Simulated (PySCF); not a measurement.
Spin–spin coupling calculation, with input and output: B₂NH₄F

- system: B₂NH₄F, SMILES BNBF
- method: PBE0/3-21G indirect spin-spin coupling, non-relativistic, gas phase (PySCF 2.14.0)

The geometry comes from this level: GFN2-xTB.

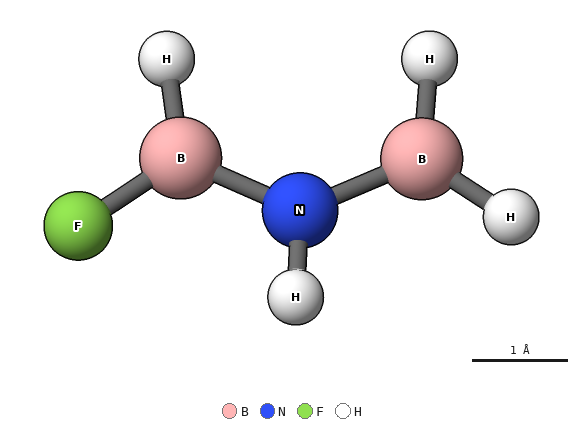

The input geometry (ball-and-stick view, seen at an oblique angle). Bond lengths as drawn: B–F 1.33 Å, B–H 1.17 Å, B–N 1.41 Å and H–N 1.01 Å.

Input:
```
{"job": {"kind": "j", "xc": "PBE0", "basis": "3-21G"}, "charge": 0, "multiplicity": 1}
B      1.280276     0.285946    -0.052250
N      0.048568    -0.370338    -0.230158
B     -1.231002     0.017550     0.217797
F     -2.252269    -0.776150    -0.080444
H      2.249557    -0.185307    -0.506854
H      1.295976     1.288762     0.545504
H      0.061040    -1.240393    -0.748404
H     -1.443088     0.989343     0.830245
```

The first line tells a small driver script what to run in PySCF; the rest is the geometry in Å.

Run on 1 CPU thread, shared host.

Command:
```bash
OMP_NUM_THREADS=1 python <driver script> task.json out
```

The program's output:
```
coarse grid: 6800 points
cycle   1  E = -205.4030854689  dE =  1.981e-01  |g| = 4.290e-01  |ddm| = 2.449e+00
cycle   2  E = -205.3864719964  dE =  1.661e-02  |g| = 5.733e-01  |ddm| = 7.561e-01
cycle   3  E = -205.4368183229  dE = -5.035e-02  |g| = 3.865e-02  |ddm| = 4.359e-01
cycle   4  E = -205.4370687752  dE = -2.505e-04  |g| = 2.125e-02  |ddm| = 4.773e-02
cycle   5  E = -205.4371549123  dE = -8.614e-05  |g| = 5.540e-03  |ddm| = 1.905e-02
cycle   6  E = -205.4371624254  dE = -7.513e-06  |g| = 8.045e-04  |ddm| = 5.128e-03
final grid: 66504 points
cycle   7  E = -205.4612464643  dE = -1.482e-05  |g| = 5.167e-03  |ddm| = 1.032e-02
cycle   8  E = -205.4612417439  dE =  4.720e-06  |g| = 7.125e-03  |ddm| = 9.393e-03
cycle   9  E = -205.4612523389  dE = -1.060e-05  |g| = 5.224e-04  |ddm| = 5.145e-03
cycle  10  E = -205.4612523890  dE = -5.016e-08  |g| = 1.467e-04  |ddm| = 5.122e-04
cycle  11  E = -205.4612523921  dE = -3.020e-09  |g| = 3.554e-05  |ddm| = 1.262e-04
cycle  12  E = -205.4612523923  dE = -2.612e-10  |g| = 3.236e-06  |ddm| = 3.152e-05
```

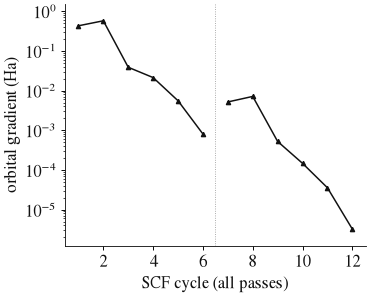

Convergence of the self-consistent field: orbital gradient against the SCF cycle. The dotted line marks the change from a coarse to the final integration grid. The first 6 cycles use a coarse grid, the final grid takes over at cycle 7, and the field converges after 12 cycles in all.

```
converged SCF energy = -205.4612523923

Indirect spin-spin couplings (Hz)
  i      j    bonds     total        FC       PSO       DSO        SD
  0 B    1 N    1    -16.569   -18.414     2.021    -0.068    -0.108
  0 B    2 B    2      0.184     0.306    -0.050    -0.120     0.048
  0 B    3 F    3     13.545    10.596     2.008    -0.491     1.432
  0 B    4 H    1     91.878    91.939    -1.039     0.643     0.335
  0 B    5 H    1     91.405    91.430    -1.038     0.656     0.357
  0 B    6 H    2     -3.807    -2.077    -0.830    -0.847    -0.053
  0 B    7 H    3      0.678     0.931    -0.081    -0.155    -0.017
  1 N    2 B    1    -18.377   -19.671     1.486    -0.111    -0.082
  1 N    3 F    2     -0.613    -7.691     7.350     0.048    -0.320
  1 N    4 H    2      0.391    -0.130     0.434     0.095    -0.007
  1 N    5 H    2     -0.811    -1.358     0.455     0.089     0.002
  1 N    6 H    1    -51.568   -49.160    -2.091    -0.421     0.104
  1 N    7 H    2     -7.232    -7.550     0.232     0.094    -0.007
  2 B    3 F    1   -105.318   -62.712   -42.732     0.873    -0.748
  2 B    4 H    3      4.220     4.606     0.139    -0.511    -0.015
  2 B    5 H    3      2.696     2.735    -0.074     0.035     0.001
  2 B    6 H    2     -3.511    -2.398    -0.490    -0.573    -0.050
  2 B    7 H    1    115.899   114.947    -0.742     1.258     0.436
  3 F    4 H    4      0.861     1.536     0.433    -1.086    -0.022
  3 F    5 H    4     -1.151    -0.988     0.734    -1.030     0.133
  3 F    6 H    3     -1.061     5.385    -5.561     0.030    -0.914
  3 F    7 H    2     41.357    47.954    -5.708    -1.193     0.304
  4 H    5 H    2      2.205     3.575     0.601    -2.143     0.172
  4 H    6 H    3      6.184     6.587    -0.170    -0.344     0.112
  4 H    7 H    4     -0.953    -0.076     0.412    -1.279    -0.009
  5 H    6 H    3      7.512     9.876     0.711    -3.095     0.019
  5 H    7 H    4      0.523     0.140    -0.298     0.665     0.015
  6 H    7 H    3      3.638     5.829     0.869    -3.058    -0.001
```

Results in brief:

- outcome: converged
- total energy: −205.461252 hartree
- HOMO: −9.34 eV
- LUMO: −0.72 eV
- dipole moment: 1.01 D
- wall time: 2.8 s
- peak memory: 0.35 GiB

Notes:

Settings chosen away from the usual ones: PBE0/3-21G.

Hardware: one thread of Arm Neoverse V1. The machine was shared with other jobs.
